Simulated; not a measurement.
Run report: CdSb2C, single-point calculation

CdSb2C (4 atoms in the cell), computed with DFT, r2SCAN, plane waves, PAW, no spin polarisation.

The structure was built on a prototype by a generator; it need not be a known phase. The geometry comes from this level: r2SCAN. It belongs to a series of runs on one base structure; here: basis.ecutrho_ratio = 12.

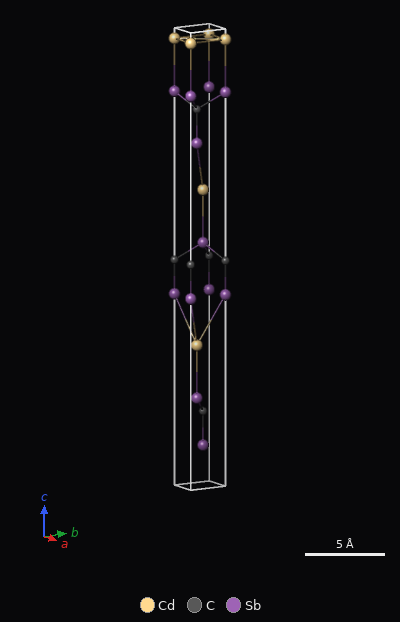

*The input geometry (ball-and-stick view of the cell 3 times as large as that of the calculation, set on its symmetry axes, seen slightly off an axis).*

### The input
```yaml
crystal:
  lattice:
    - [1.6628773969, 0.9600627127, 9.7903545106]
    - [-1.6628773969, 0.9600627127, 9.7903545106]
    - [0.0, -1.9201254254, 9.7903545106]
  atoms:
    - { symbol: Cd, position: [0.9769956888, -0.0230043112, -0.0230043112] }
    - { symbol: C, position: [0.4929788449, 0.4929788449, 0.4929788449] }
    - { symbol: Sb, position: [0.4185101209, 0.4185101209, 0.4185101209] }
    - { symbol: Sb, position: [0.8615153454, 0.8615153454, 0.8615153454] }
kpoints:
  mp_grid: { grid: [6, 6, 6] }
hamiltonian:
  xc: r2scan
scf:
  occupations: { method: fermi_dirac, width: 0.02 }
  n_extra_bands: 5
  max_iter: 63
output:
  forces: true
  stress: true
  eigenvalues: true
basis:
  ecutrho_ratio: 12
```

Machine: 4 threads of Arm Neoverse N1, 98 GiB of memory available, shared host.

Launched with:
```bash
dft run input.yaml --threads 4 --pin off --max-ram 3686MiB --backend cpu --events-out ev --progress --plain --runs-dir out
```

### What the program printed
```
basis.fft_grid_basis auto: the FFT boxes are laid along the combinations [[1, 0, -1], [0, 1, -1], [0, 0, 1]] of the cell's own vectors, 3.326, 3.326 and 9.977 Å long. The dense box has 45×45×128 points. Along the cell's own vectors, as sized, it would have 128×128×128, 8.09 times as many. Of the 6 symmetry operations that the crystal satisfies within crystal.symmetry.tolerance (time reversal apart; of a slab, those that keep its plane) the dense box along the cell's own vectors carries 6, and the one as laid loses 4 of those. basis.fft_grid_basis: typed keeps the cell's own vectors: state it where this run's energies or levels are differenced outside the engine with another run's, or held beside a run that keeps those vectors.
scf.n_extra_bands = 5 over 27 filled bands (N_el = 54.0): the run solves 32 bands
Engine: dft, aarch64-unknown-linux-gnu
Pseudopotentials: kind: paw
Pseudopotential: Cd, paw, valence charge 20, recommended cutoff 500 eV (meta_gga), Cd.paw
Pseudopotential: C, paw, valence charge 4, recommended cutoff 500 eV (meta_gga), C.paw
Pseudopotential: Sb, paw, valence charge 15, recommended cutoff 500 eV (meta_gga), Sb.paw
Functional definition: r2SCAN
  parameter k0 = 0.174
  parameter k1 = 0.065
  parameter a1 = 4.9479
  exchange = r2scan_x(k0 = k0, k1 = k1, a1 = a1)
  correlation = r2scan_c
Crystal: 4 atoms, lattice volume = 93.780 Å³
Basis set: ecut = 500 eV, 2339 PW (Γ), FFT grids on a1−a3, a2−a3, a3, exchange–correlation on 180×180×512 points (64 copies of the dense FFT grid, shifted against one another)
Bands: 32, of which v1, the nominal top of the filled ones, is band 27 counted from 1 (26 counted from 0)
Symmetry: 6 space group operations
Space group: R3m (ITA 160), of the structure as read, at distance tolerance 4.5e-5 Å
k-points: 32 of 216 (time reversal used)
Non-local potential: Cd, projectors of the file, l = 0: 3, l = 1: 2, l = 2: 2, l = 3: 1
Non-local potential: C, projectors of the file, l = 0: 2, l = 1: 2, l = 2: 1
Non-local potential: Sb, projectors of the file, l = 0: 2, l = 1: 2, l = 2: 2, l = 3: 2
PAW form: soft (Blöchl's): semilocal exchange-correlation on the pseudo side does not see the compensation charge
PAW frozen core: Cd, regenerated for the run's functional (the file was generated under x = pbe(κ = 0.804, μ = 0.2195149727645171), c = pbe(β = 0.06672455060314922))
PAW frozen core: C, regenerated for the run's functional (the file was generated under x = pbe(κ = 0.804, μ = 0.2195149727645171), c = pbe(β = 0.06672455060314922))
PAW frozen core: Sb, regenerated for the run's functional (the file was generated under x = pbe(κ = 0.804, μ = 0.2195149727645171), c = pbe(β = 0.06672455060314922))
PAW one-centre angular grid: Cd, 590 points (default); XC on 160 Gauss nodes
PAW one-centre angular grid: C, 302 points (default); XC on 239 of its mesh's 2573 points in the sphere
PAW one-centre angular grid: Sb, 590 points (default); XC on 160 Gauss nodes
Initial density: superposition of atomic densities (neutral atoms: chi_scale 0, normalization atom), corrected by the library's trained network
Initial wavefunctions: pseudopotential atomic-orbital guess
Functional: x = r2scan, c = r2scan; τ floored in thin density (d = 2e-4 eV/Å³)
SCF iter   1: F=—  HF=-21515.437812 eV  |F-HF|=—  |Δ(HF+E_count)|=         —  Δρ=6.70e-3  dr2=9.73e-2  dr2_τ=8.43e-2  ethr=1.77e-3  ⟨swp⟩=7.3  Hψ=4566  notcnv=0
preconditioner: auto → Kerker (q_TF=auto, 2.489 Å⁻¹)  [metal: Δε(μ)=0.017 eV  Ē_g=10.135 eV  σ=0.020 eV  W_gap=0.21  n_scr=30 (ndim 8)  ℏωp=19.6 eV  f_vac=0.005  D(μ)=6.89/eV (n_scr^D=64)]
SCF iter   2: F=—  HF=-21515.478605 eV  |F-HF|=—  |Δ(HF+E_count)|=   4.08e-2  Δρ=3.87e-3  dr2=4.39e-2  dr2_τ=6.89e-4  ethr=1.80e-4  ⟨swp⟩=2.1  Hψ=1547  notcnv=0  defer=23
SCF iter   3: F=—  HF=-21515.478534 eV  |F-HF|=—  |Δ(HF+E_count)|=   7.11e-5  Δρ=1.35e-3  dr2=9.02e-3  dr2_τ=3.86e-4  ethr=8.13e-5  ⟨swp⟩=2.0  Hψ=1184  notcnv=0  defer=23
SCF iter   4: F=—  HF=-21515.478294 eV  |F-HF|=—  |Δ(HF+E_count)|=   2.40e-4  Δρ=6.00e-4  dr2=2.32e-3  dr2_τ=1.12e-5  ethr=1.67e-5  ⟨swp⟩=2.0  Hψ=1213  notcnv=0  defer=23
SCF iter   5: F=—  HF=-21515.478154 eV  |F-HF|=—  |Δ(HF+E_count)|=   1.40e-4  Δρ=2.07e-4  dr2=3.41e-4  dr2_τ=2.41e-6  ethr=4.30e-6  ⟨swp⟩=2.0  Hψ=1209  notcnv=0  defer=23
SCF iter   6: F=—  HF=-21515.478123 eV  |F-HF|=—  |Δ(HF+E_count)|=   3.11e-5  Δρ=1.13e-4  dr2=3.75e-5  dr2_τ=3.14e-7  ethr=6.31e-7  ⟨swp⟩=1.9  Hψ=1085  notcnv=0  defer=23
SCF iter   7: F=—  HF=-21515.478130 eV  |F-HF|=—  |Δ(HF+E_count)|=   7.41e-6  Δρ=4.47e-5  dr2=2.99e-6  dr2_τ=1.43e-7  ethr=6.94e-8  ⟨swp⟩=2.5  Hψ=1489  notcnv=0  defer=23
SCF iter   8: F=—  HF=-21515.478130 eV  |F-HF|=—  |Δ(HF+E_count)|=   1.30e-7  Δρ=1.59e-5  dr2=6.33e-7  dr2_τ=4.99e-9  ethr=5.53e-9  ⟨swp⟩=2.0  Hψ=1562  notcnv=0  defer=23
SCF iter   9: F=-21515.478131 eV  HF=-21515.478131 eV  |F-HF|=2.54e-8  |Δ(HF+E_count)|=   7.40e-8  Δρ=5.51e-6  dr2=6.12e-8  dr2_τ=1.28e-9  ethr=1.85e-10  ⟨swp⟩=7.5  Hψ=4226  notcnv=0
SCF 1 converged in 9 iterations: F = -21515.478131 eV  dr2 = 6.12e-8
  greatest PAW one-centre occupation: 1.001 electrons in one spin orbital (limit 2), on the Cd atom at site 0 (counted from 0), in its partial waves of l = 1
SCF converged after 9 iterations
Free energy (F): -21515.478131 eV
Harris-Foulkes:  -21515.478131 eV  (|F-HF|=2.54e-8)
Internal energy: -21515.469403 eV  (E = F + TS)
E sigma→0 (E₀):  -21515.473767 eV
Entropy (-TS):   -0.008728 eV (-2.182 meV/atom)
Fermi energy:    10.267813 eV
--- Per-component energies (eV) ---
  E_band       = -837.333684
  E_kinetic    = 1004.780017
  E_local      = -6768.715320  (includes V_loc(G=0)·N_el)
  E_nonlocal   = 787.742218
  E_hartree    = 3100.912462
  E_xc         = -468.955941
  E_vxc        = -514.976004  (∫ρ·V_xc dr)
  E_paw        = -13411.252967  (= ΣΔE_a)
  E_vpaw       = -1582.706549  (= ΣTr[D̂ρ^β])
  E_aug_tail   = 0.000000  (compensation charges beyond the density's cutoff)
  E_vtau       = 34.719819  (kinetic-family band-sum trace: ∫τ·v_τ [+ j·A + Jᵃ·Aᵃ] dr)
  E_ewald      = -5760.402402
  E_core_change = 0.422530  (= ΣΔE_core)
  E_smearing   = -0.008728  (= −TS)
  E_closure    = -0.000000  (closes the sum)
  Σ components = -21515.478131   (vs F -21515.478131, Δ=0.00e0)
--- Forces (eV/Å), atoms counted from 1 ---
  atom   1  Cd    -0.00000000    -0.00000000    -0.02593092
  atom   2  C     -0.00000000    -0.00000000     0.07169473
  atom   3  Sb    -0.00000000     0.00000000    -0.00195751
  atom   4  Sb     0.00000000     0.00000000    -0.04378897
  max |Σ_I F_I| component: 1.73e-5 eV/Å
--- Stress (GPa, compression-positive) ---
        0.323576       0.000000      -0.000000
        0.000000       0.323576      -0.000000
       -0.000000      -0.000000      -0.708886
  P = ⅓ Tr σ = -0.0206 GPa (-0.206 kbar)
--- Band table (eV; the first three rows and the last of 32) ---
  k-point 0: bands = ["-95.1765", "-55.3478", "-55.2931", "-55.2931", "-20.3094", "-20.3094", "-20.1693", "-20.1417", "-20.1417", "-19.6404", "-19.6239", "-19.6239", "-19.5597", "-19.5597", "-5.8590", "-1.7306", "1.1093", "1.4050", "1.4050", "1.6618", "1.6618", "2.2273", "5.5639", "6.6240", "8.5774", "8.5774", "12.2267", "12.9227", "14.9583", "15.1291", "15.1291", "16.1255"]
  k-point 1: bands = ["-95.1763", "-55.3475", "-55.2962", "-55.2939", "-20.3154", "-20.2850", "-20.1579", "-20.1496", "-20.1446", "-19.6363", "-19.6173", "-19.6020", "-19.5692", "-19.5620", "-5.3943", "-1.2511", "1.1957", "1.3745", "1.5296", "1.5651", "1.6429", "2.6024", "5.7651", "6.5836", "7.1833", "7.9900", "11.7458", "13.1889", "13.6659", "14.5046", "14.5330", "15.7912"]
  k-point 2: bands = ["-95.1760", "-55.3469", "-55.3025", "-55.2956", "-20.3306", "-20.2366", "-20.1796", "-20.1498", "-20.1178", "-19.6474", "-19.5879", "-19.5850", "-19.5667", "-19.5578", "-4.0835", "0.0341", "1.1410", "1.3818", "1.5003", "1.6054", "1.7906", "2.2918", "4.7645", "6.8694", "7.0638", "7.7938", "8.8709", "11.2986", "13.1676", "13.4283", "14.2576", "14.9538"]
  k-point 31: bands = ["-95.1765", "-55.3478", "-55.2931", "-55.2931", "-20.3094", "-20.3094", "-20.1693", "-20.1417", "-20.1417", "-19.6404", "-19.6239", "-19.6239", "-19.5597", "-19.5597", "-5.8582", "-1.7535", "1.1389", "1.4050", "1.4050", "1.6618", "1.6618", "2.4898", "4.4102", "8.3924", "8.5776", "8.5776", "10.5150", "13.1086", "15.1186", "15.1186", "15.6592", "16.1377"]
```

### Key numbers

```tsv
quantity	value
outcome	converged
space group (tolerance 0.01 Å)	R3m (160)
electrons treated	54
free energy	−21515.4781 eV
Fermi energy	10.268 eV
band gap	none (metallic)
pressure	−0.02 GPa
largest force (length of the vector)	0.072 eV/Å
wall time	18 s (CPU time 69 s)
peak memory	1.6 GiB
```

### Remarks

Settings chosen away from the usual ones: basis.ecutrho_ratio = 12.
